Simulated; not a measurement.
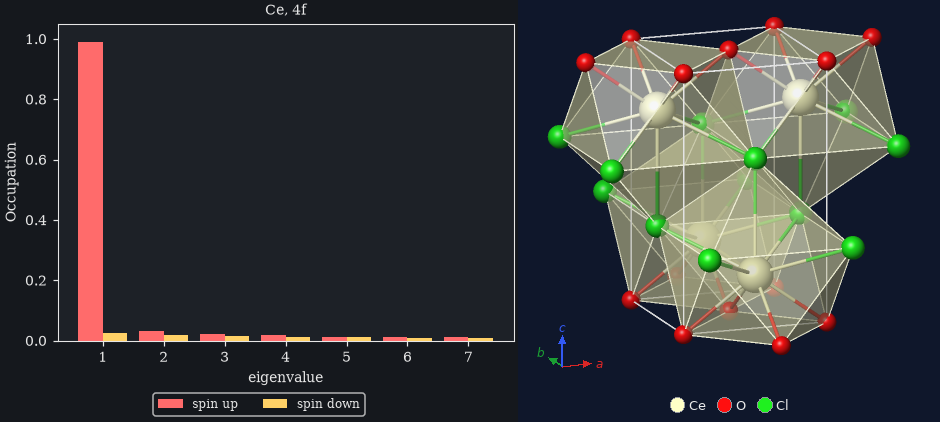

Eigenvalues of the local occupation matrix of the f shell (Löwdin-orthogonalised atomic projectors). The structure is drawn too.

System: CeClO, space group P4/nmm, 6 atoms in the cell, PbFCl type.

Computed with an electronic-structure code: DFT r2SCAN+U, scalar-relativistic, plane waves, PAW, Ueff = 1 eV on Ce atom 1 f; Ueff = 1 eV on Ce atom 2 f, spin-polarised, 5×5×3 k mesh, Gaussian smearing of 0.05 eV.

> What configuration do these occupations show?

Counting eigenvalues over 0.6 as filled, Ce has 1 filled f state (f¹), 1 up and 0 down; the eigenvalues sum to 1.2. The small eigenvalues come from mixing with neighbours' orbitals.

The run may have settled in a state above the lowest, so this need not be the ground state. Start of the run: random orbitals: pairs, high filling. Such runs often end in metastable states, so this need not be the lowest one. The occupations of the open shells lower the symmetry of the state.

Run time: the run behind this (6 atoms in its input) needed 16 s (wall time) on 8 threads of Arm Neoverse V2, with a peak memory of 0.99 GiB. The host was shared, and the program was a development build.
